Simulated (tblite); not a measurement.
**Run report: C5H11AlS, geometry relaxation (part 2 of 4)**

Continued. System: C5H11AlS, SMILES [AlH3-][S@@+]1C[C@H]2C[C@H]2C1. Method: GFN2-xTB geometry optimisation, gas phase (tblite 0.8.0). 

Geometry of the input (Å):
```
Al 2.9602  -0.5193  -0.2016
S  0.9520  0.4190  -0.1606
C  -0.1898  -0.2951  -1.3178
C  -1.4839  0.1340  -0.7024
C  -2.2885  -0.7846  0.1902
C  -1.3786  0.2570  0.7663
C  -0.0171  -0.0746  1.2685
H  3.8848  0.3043  -1.2261
H  3.6248  -0.2832  1.2443
H  2.9234  -2.0785  -0.5219
H  -0.1156  -1.3989  -1.2179
H  -0.0331  0.0621  -2.3442
H  -2.1247  0.8126  -1.2988
H  -1.9537  -1.8241  0.3720
H  -3.3661  -0.5358  0.3875
H  -1.8147  1.1959  1.2016
H  0.0751  -1.1684  1.4310
H  0.3367  0.5191  2.1184
```

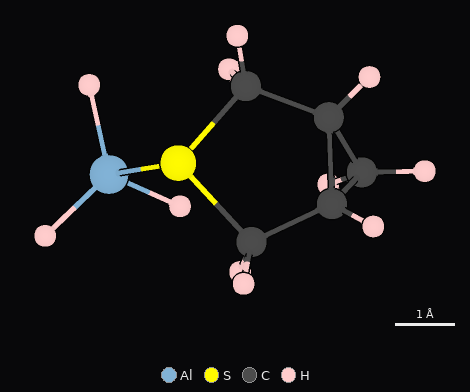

*The geometry at step 42 of the log (ball-and-stick view, seen at a tilt).*

Trajectory as extended XYZ, continued
```
18
Properties=species:S:1:pos:R:3:forces:R:3 step=26 energy=-561.30517
Al    3.0754   -0.7818   -0.1555   -0.0260   0.0150   0.0720
S     1.0429    0.5341   -0.2084    0.2450   0.1900  -0.0500
C    -0.2084   -0.1762   -1.3437   -0.0520   0.0830   0.0850
C    -1.5311    0.1714   -0.6928   -0.0220  -0.2990  -0.0390
C    -2.1162   -0.8893    0.1987    0.0560  -0.0080  -0.0470
C    -1.3884    0.2823    0.8000   -0.0610  -0.3210   0.1050
C     0.0426    0.1145    1.2741   -0.0960   0.1340  -0.1610
H     3.7718    0.0375   -1.2976    0.0060  -0.0720  -0.0130
H     3.3534   -0.3744    1.3406    0.0190  -0.0740  -0.0130
H     2.4272   -2.1796   -0.4714   -0.0340   0.0100   0.0160
H    -0.0438   -1.2535   -1.3904    0.0110   0.0030  -0.0640
H    -0.0612    0.2571   -2.3317   -0.0590   0.0520   0.1240
H    -2.1802    0.8554   -1.2202    0.0270  -0.0520  -0.0270
H    -1.6265   -1.8560    0.1942   -0.0090   0.1240   0.0700
H    -3.1912   -0.9658    0.3105    0.1340   0.1300   0.0130
H    -1.9752    1.0175    1.3243   -0.0380   0.0970   0.0810
H     0.2837   -0.8962    1.6199   -0.0280   0.1290  -0.1090
H     0.3166    0.8444    2.0376   -0.0730  -0.1410  -0.0440
18
Properties=species:S:1:pos:R:3:forces:R:3 step=29 energy=-561.34839
Al    2.9763   -0.8751   -0.1421   -0.0990   0.0470   0.0120
S     1.0686    0.6231   -0.2300   -0.2210   0.0590   0.1460
C    -0.1984   -0.0924   -1.3500    0.0920   0.0490  -0.0160
C    -1.5273    0.1691   -0.6800   -0.0530  -0.1930  -0.0650
C    -2.0190   -0.9586    0.1734   -0.0140  -0.0350   0.2180
C    -1.3841    0.2381    0.8204    0.0820   0.1780  -0.1790
C     0.0623    0.2093    1.2674    0.0010   0.0170  -0.0720
H     3.7496   -0.1374   -1.2795    0.0380  -0.0690  -0.0980
H     3.2592   -0.4570    1.3287    0.0810  -0.0460   0.2030
H     2.2214   -2.2226   -0.4149   -0.0670  -0.0150  -0.0220
H     0.0124   -1.1630   -1.4536   -0.0220   0.1570  -0.0400
H    -0.0848    0.3969   -2.3122   -0.0600   0.0410  -0.0360
H    -2.2263    0.8272   -1.1821    0.1120  -0.1180  -0.0050
H    -1.4600   -1.8824    0.1188    0.0230   0.0450   0.1230
H    -3.0755   -1.1136    0.3300   -0.0380   0.0730  -0.0810
H    -2.0282    0.9399    1.3445    0.1330  -0.2150   0.0120
H     0.3770   -0.7657    1.6650   -0.0090   0.2370  -0.1110
H     0.2681    1.0057    1.9845    0.0200  -0.2130   0.0130
18
Properties=species:S:1:pos:R:3:forces:R:3 step=31 energy=-561.38466
Al    2.8733   -0.9449   -0.1250   -0.0190   0.0620  -0.0770
S     1.0781    0.7057   -0.2359   -0.3260  -0.0360  -0.0070
C    -0.1854   -0.0155   -1.3571   -0.0320  -0.0190  -0.1220
C    -1.5262    0.1420   -0.6758    0.1120   0.2340   0.0160
C    -1.9309   -1.0207    0.1688    0.0260   0.0330   0.1200
C    -1.3744    0.2070    0.8259    0.1130   0.3350  -0.1620
C     0.0745    0.2970    1.2540   -0.0060  -0.0660   0.0450
H     3.7315   -0.3019   -1.2772   -0.0820  -0.1070   0.0020
H     3.1844   -0.5351    1.3416    0.0680  -0.0320   0.2120
H     2.0358   -2.2553   -0.3708   -0.0720   0.0630  -0.0230
H     0.0501   -1.0746   -1.5164    0.0940   0.1700  -0.0420
H    -0.1126    0.5228   -2.2970   -0.0460   0.0180  -0.0550
H    -2.2487    0.7940   -1.1513    0.0250  -0.2080  -0.0560
H    -1.3075   -1.8950    0.0703    0.0180  -0.0830   0.2080
H    -2.9729   -1.2340    0.3303   -0.1200  -0.0390  -0.0440
H    -2.0665    0.8517    1.3720    0.2420  -0.2760  -0.0960
H     0.4544   -0.6296    1.6949    0.0160   0.0250  -0.0410
H     0.2343    1.1278    1.9370   -0.0100  -0.0750   0.1230
18
Properties=species:S:1:pos:R:3:forces:R:3 step=34 energy=-561.42211
Al    2.7728   -0.9984   -0.1127    0.0580   0.0600   0.0440
S     1.0626    0.7830   -0.2423    0.0930   0.0010  -0.1660
C    -0.1782    0.0560   -1.3710   -0.1070   0.0080  -0.1370
C    -1.5134    0.1235   -0.6704    0.0310   0.1390  -0.0210
C    -1.8440   -1.0710    0.1759    0.0460   0.1190  -0.1690
C    -1.3524    0.1954    0.8172    0.0350  -0.0690   0.0860
C     0.0825    0.3749    1.2418    0.0500  -0.0370   0.1430
H     3.7061   -0.4675   -1.2720   -0.1860  -0.0720   0.0540
H     3.1253   -0.6142    1.3685   -0.0080  -0.0220   0.0380
H     1.8632   -2.2720   -0.3316   -0.0750   0.1390  -0.0300
H     0.0940   -0.9811   -1.5790    0.1470   0.0390  -0.0980
H    -0.1475    0.6433   -2.2828   -0.0330  -0.0040  -0.1060
H    -2.2662    0.7407   -1.1323   -0.1630  -0.1460  -0.1530
H    -1.1708   -1.9089    0.0522   -0.0630   0.0080   0.2520
H    -2.8816   -1.3370    0.3254    0.1130  -0.0230   0.0060
H    -2.0815    0.7518    1.3918    0.0730   0.0430   0.0040
H     0.5238   -0.5051    1.7066    0.0160  -0.2010   0.0860
H     0.1967    1.2284    1.9028   -0.0260   0.0180   0.1680
18
Properties=species:S:1:pos:R:3:forces:R:3 step=37 energy=-561.46837
Al    2.7146   -1.0178   -0.0937   -0.0790  -0.0470   0.1430
S     1.0570    0.8345   -0.2670    0.1100  -0.0720   0.1950
C    -0.1829    0.1022   -1.4000    0.1470   0.1030   0.0320
C    -1.5002    0.1283   -0.6711   -0.0540  -0.2430  -0.0750
C    -1.7824   -1.0862    0.1628    0.0520  -0.0820   0.1020
C    -1.3294    0.1855    0.8185   -0.0270  -0.0020  -0.0420
C     0.0980    0.4144    1.2496    0.0580  -0.0730  -0.0920
H     3.6576   -0.5877   -1.2607   -0.0640   0.0480  -0.0490
H     3.0925   -0.6702    1.3945   -0.0280   0.0280  -0.0310
H     1.7461   -2.2473   -0.3129   -0.0800   0.1300  -0.0040
H     0.1429   -0.9144   -1.6381   -0.0300   0.0540  -0.0780
H    -0.1802    0.7199   -2.2914   -0.0300   0.0030  -0.1240
H    -2.2987    0.6747   -1.1491   -0.0730  -0.0540  -0.0180
H    -1.0946   -1.9180    0.0939    0.0400   0.0820   0.0000
H    -2.8079   -1.3925    0.3183    0.0550   0.0500   0.0040
H    -2.0753    0.6943    1.4071   -0.0300   0.1950   0.0660
H     0.5652   -0.4597    1.7184   -0.0370   0.0370  -0.0120
H     0.1688    1.2816    1.9092    0.0680  -0.1580  -0.0200
18
Properties=species:S:1:pos:R:3:forces:R:3 step=39 energy=-561.48566
Al    2.6771   -1.0248   -0.0709   -0.0340  -0.0780   0.0320
S     1.0611    0.8631   -0.2684    0.0300  -0.0850   0.0750
C    -0.1780    0.1346   -1.4156    0.0980   0.0400   0.0740
C    -1.4949    0.1068   -0.6811    0.0880   0.0500   0.0270
C    -1.7444   -1.0968    0.1674    0.0120  -0.1350   0.1000
C    -1.3194    0.1817    0.8153   -0.0970   0.1280  -0.1040
C     0.1050    0.4329    1.2419   -0.0150  -0.0800  -0.0920
H     3.6220   -0.6558   -1.2614   -0.0610   0.0920   0.0100
H     3.0777   -0.7023    1.4179   -0.0440   0.0580  -0.0520
H     1.6745   -2.2177   -0.3057   -0.1080   0.0850   0.0420
H     0.1669   -0.8683   -1.6816   -0.0100   0.0260  -0.0490
H    -0.2058    0.7623   -2.3014    0.0200   0.0420  -0.0240
H    -2.3139    0.6233   -1.1637   -0.0080  -0.0800   0.0510
H    -1.0490   -1.9144    0.1326    0.2220  -0.1190  -0.1030
H    -2.7631   -1.4113    0.3088   -0.1450  -0.0460   0.0800
H    -2.0659    0.6694    1.4227   -0.0420   0.2250  -0.0300
H     0.5827   -0.4282    1.7162    0.0110  -0.1200  -0.0040
H     0.1586    1.2869    1.9153    0.0820  -0.0020  -0.0330
18
Properties=species:S:1:pos:R:3:forces:R:3 step=42 energy=-561.51005
Al    2.6443   -1.0505   -0.0540   -0.0190   0.0480  -0.1040
S     1.0763    0.8670   -0.2583   -0.0520  -0.0140  -0.1130
C    -0.1646    0.1674   -1.4209   -0.1180  -0.0760  -0.0410
C    -1.4849    0.0930   -0.6842    0.0090   0.0170   0.0590
C    -1.7108   -1.1172    0.1770    0.0150   0.0760  -0.0240
C    -1.3208    0.1869    0.8085    0.0780  -0.0350   0.0570
C     0.1080    0.4386    1.2343   -0.0440   0.0070   0.0950
H     3.5845   -0.6930   -1.2539   -0.0490   0.0600   0.0230
H     3.0519   -0.7169    1.4185   -0.0030   0.0470   0.0610
H     1.5984   -2.1904   -0.2895   -0.1310  -0.0370   0.0460
H     0.1872   -0.8241   -1.7181    0.0070  -0.0080  -0.0230
H    -0.2181    0.8002   -2.3076    0.0690   0.0610   0.1700
H    -2.3315    0.5761   -1.1611    0.1290  -0.0880   0.0280
H    -0.9878   -1.9204    0.1321   -0.0020   0.0890   0.0160
H    -2.7321   -1.4426    0.3193    0.0840  -0.0590   0.0100
H    -2.0647    0.6856    1.4215    0.0620   0.0340  -0.1790
H     0.5974   -0.4145    1.7185   -0.1060  -0.0970  -0.0410
H     0.1586    1.2961    1.9063    0.0720  -0.0250  -0.0390
18
Properties=species:S:1:pos:R:3:forces:R:3 step=44 energy=-561.52623
Al    2.6106   -1.0606   -0.0453   -0.0330   0.0720  -0.0130
S     1.0813    0.8683   -0.2607   -0.0750   0.0410  -0.0430
C    -0.1620    0.1860   -1.4302   -0.0260  -0.0740   0.0110
C    -1.4714    0.0842   -0.6820   -0.0050  -0.1640  -0.0220
C    -1.6794   -1.1265    0.1847    0.0170   0.0520   0.0130
C    -1.3139    0.1914    0.8062    0.0750  -0.1070   0.0500
C     0.1095    0.4387    1.2353    0.1130   0.0130  -0.0200
H     3.5427   -0.7218   -1.2439    0.0260   0.0610  -0.0620
H     3.0341   -0.7264    1.4249   -0.0060   0.0320   0.0440
H     1.5248   -2.1577   -0.2725   -0.1230  -0.1150   0.0430
H     0.2057   -0.7898   -1.7546   -0.0300  -0.0600  -0.0320
H    -0.2263    0.8401   -2.2991    0.0470   0.0870   0.1410
H    -2.3349    0.5201   -1.1629    0.0300   0.0710  -0.0400
H    -0.9376   -1.9187    0.1468   -0.1180   0.1950   0.0580
H    -2.6980   -1.4663    0.3266    0.1520  -0.0610  -0.0230
H    -2.0560    0.7060    1.4048   -0.0090  -0.0230  -0.1200
H     0.5964   -0.4240    1.7099   -0.1240  -0.0010  -0.0270
H     0.1658    1.2986    1.9003    0.0880  -0.0190   0.0410
18
Properties=species:S:1:pos:R:3:forces:R:3 step=47 energy=-561.54414
Al    2.5663   -1.0649   -0.0385   -0.0430  -0.0210   0.0380
S     1.0774    0.8770   -0.2677    0.0430   0.0080   0.0340
C    -0.1616    0.1963   -1.4380    0.0890  -0.0110   0.0390
C    -1.4585    0.0620   -0.6825   -0.0220   0.0290  -0.0410
C    -1.6448   -1.1352    0.1951   -0.0180  -0.0190   0.0110
C    -1.3019    0.1883    0.8072   -0.0050   0.0570  -0.0690
C     0.1193    0.4460    1.2336    0.0270   0.0090  -0.0510
H     3.5054   -0.7497   -1.2445   -0.0150   0.0350  -0.0290
H     3.0105   -0.7339    1.4383   -0.0400   0.0100  -0.0630
H     1.4335   -2.1418   -0.2496    0.0400  -0.0280   0.0530
H     0.2126   -0.7635   -1.7976    0.0010  -0.0660  -0.0490
H    -0.2280    0.8920   -2.2713   -0.0320   0.0340   0.0200
H    -2.3277    0.4794   -1.1649   -0.0640   0.1040  -0.0530
H    -0.8841   -1.8991    0.1623    0.0320  -0.0200   0.0760
H    -2.6489   -1.5067    0.3265    0.0010  -0.0660   0.0310
H    -2.0537    0.7143    1.3790   -0.0370  -0.0260  -0.0090
H     0.5858   -0.4267    1.7067    0.0120   0.0090  -0.0070
H     0.1896    1.3076    1.8943    0.0280  -0.0380   0.0700
18
Properties=species:S:1:pos:R:3:forces:R:3 step=50 energy=-561.54968
Al    2.5701   -1.0606   -0.0389    0.0000  -0.0200  -0.0420
S     1.0824    0.8654   -0.2639    0.0040   0.0150  -0.0120
C    -0.1553    0.1838   -1.4343   -0.0340   0.0010  -0.0430
C    -1.4621    0.0635   -0.6883    0.0050   0.0450   0.0010
C    -1.6551   -1.1295    0.1969    0.0110   0.0090  -0.0270
C    -1.3030    0.1959    0.8005   -0.0330   0.0410  -0.0040
C     0.1222    0.4374    1.2320   -0.0520   0.0040   0.0330
H     3.5031   -0.7187   -1.2516   -0.0490  -0.0040   0.0160
H     3.0089   -0.7178    1.4315   -0.0160   0.0030  -0.0120
H     1.4467   -2.1493   -0.2439    0.0420  -0.0270   0.0480
H     0.2046   -0.7818   -1.7996    0.0170   0.0210  -0.0030
H    -0.2216    0.8851   -2.2638    0.0100  -0.0010  -0.0040
H    -2.3273    0.4991   -1.1719    0.0620   0.0000   0.0030
H    -0.8928   -1.8917    0.1721    0.0560  -0.0370   0.0430
H    -2.6546   -1.5117    0.3314   -0.0210   0.0010   0.0290
H    -2.0557    0.7267    1.3667   -0.0100  -0.0070   0.0110
H     0.5730   -0.4427    1.7071    0.0270  -0.0180  -0.0500
H     0.2078    1.2886    1.9062   -0.0200  -0.0280   0.0110
18
Properties=species:S:1:pos:R:3:forces:R:3 step=52 energy=-561.55148
Al    2.5639   -1.0625   -0.0387    0.0160   0.0050  -0.0140
S     1.0845    0.8671   -0.2637   -0.0420   0.0130  -0.0120
C    -0.1534    0.1851   -1.4366   -0.0210   0.0250  -0.0230
C    -1.4603    0.0637   -0.6907    0.0330  -0.0510  -0.0020
C    -1.6509   -1.1294    0.1978    0.0090   0.0000  -0.0040
C    -1.3030    0.2006    0.7960   -0.0180  -0.0290   0.0290
C     0.1209    0.4364    1.2308    0.0000   0.0010   0.0010
H     3.4921   -0.7191   -1.2500   -0.0260  -0.0050  -0.0180
H     3.0055   -0.7179    1.4286   -0.0080   0.0050   0.0080
H     1.4421   -2.1466   -0.2351    0.0110  -0.0630   0.0340
H     0.2101   -0.7781   -1.8073   -0.0040   0.0460   0.0100
H    -0.2242    0.8923   -2.2602    0.0260  -0.0070  -0.0270
H    -2.3267    0.4932   -1.1764    0.0510   0.0070  -0.0050
H    -0.8855   -1.8919    0.1849    0.0050   0.0300   0.0140
H    -2.6498   -1.5147    0.3372    0.0090   0.0210   0.0030
H    -2.0547    0.7303    1.3620   -0.0430   0.0190   0.0280
H     0.5726   -0.4475    1.6980    0.0110  -0.0230  -0.0380
H     0.2080    1.2806    1.9118   -0.0100   0.0070   0.0160
18
Properties=species:S:1:pos:R:3:forces:R:3 step=55 energy=-561.55394
Al    2.5544   -1.0653   -0.0402   -0.0060   0.0050   0.0410
S     1.0812    0.8758   -0.2651   -0.0120   0.0200   0.0110
C    -0.1528    0.1916   -1.4412    0.0350   0.0270   0.0430
C    -1.4554    0.0569   -0.6938   -0.0060   0.0100   0.0350
C    -1.6434   -1.1312    0.1996   -0.0100  -0.0120   0.0350
C    -1.3052    0.2020    0.7942    0.0080  -0.0080   0.0210
C     0.1185    0.4389    1.2283    0.0200  -0.0100  -0.0010
H     3.4768   -0.7253   -1.2521   -0.0110   0.0000  -0.0520
H     2.9990   -0.7202    1.4266   -0.0040   0.0130   0.0010
H     1.4360   -2.1569   -0.2175    0.0100  -0.0430   0.0110
H     0.2179   -0.7650   -1.8164    0.0130  -0.0090  -0.0130
H    -0.2253    0.9043   -2.2585    0.0010   0.0040  -0.0530
H    -2.3183    0.4871   -1.1816   -0.0270  -0.0050  -0.0190
H    -0.8728   -1.8881    0.2016    0.0040   0.0100  -0.0150
H    -2.6403   -1.5184    0.3445   -0.0040   0.0000  -0.0300
H    -2.0597    0.7304    1.3599   -0.0110   0.0080  -0.0110
H     0.5763   -0.4497    1.6801   -0.0070  -0.0230   0.0030
H     0.2044    1.2746    1.9200    0.0060   0.0110  -0.0050
18
Properties=species:S:1:pos:R:3:forces:R:3 step=58 energy=-561.55527
Al    2.5566   -1.0631   -0.0394   -0.0140  -0.0060  -0.0120
S     1.0788    0.8757   -0.2626    0.0210   0.0310   0.0140
C    -0.1505    0.1921   -1.4403   -0.0060  -0.0160  -0.0110
C    -1.4554    0.0580   -0.6932   -0.0020   0.0340   0.0020
C    -1.6480   -1.1287    0.2029    0.0080   0.0140  -0.0100
C    -1.3074    0.2040    0.7958    0.0030   0.0180   0.0000
C     0.1182    0.4331    1.2300   -0.0070  -0.0010   0.0060
H     3.4697   -0.7131   -1.2615   -0.0320  -0.0150  -0.0130
H     2.9986   -0.7113    1.4250    0.0080   0.0150   0.0120
H     1.4487   -2.1716   -0.2096    0.0220  -0.0040   0.0110
H     0.2185   -0.7658   -1.8160    0.0160  -0.0070   0.0170
H    -0.2201    0.8986   -2.2662   -0.0090  -0.0090   0.0310
H    -2.3150    0.4915   -1.1864   -0.0120  -0.0290   0.0190
H    -0.8756   -1.8834    0.2070    0.0020  -0.0130  -0.0160
H    -2.6451   -1.5159    0.3450   -0.0060   0.0000  -0.0290
H    -2.0629    0.7377    1.3563    0.0170  -0.0020  -0.0060
H     0.5727   -0.4615    1.6750   -0.0130   0.0000  -0.0010
H     0.2092    1.2649    1.9267    0.0040  -0.0090  -0.0150
```

Run time: the GFN2-xTB geometry optimisation behind this (18 atoms in its input) needed 1.4 s of wall time on one thread of Arm Neoverse N1, with a peak memory of 0.18 GiB. The host was shared with other jobs.
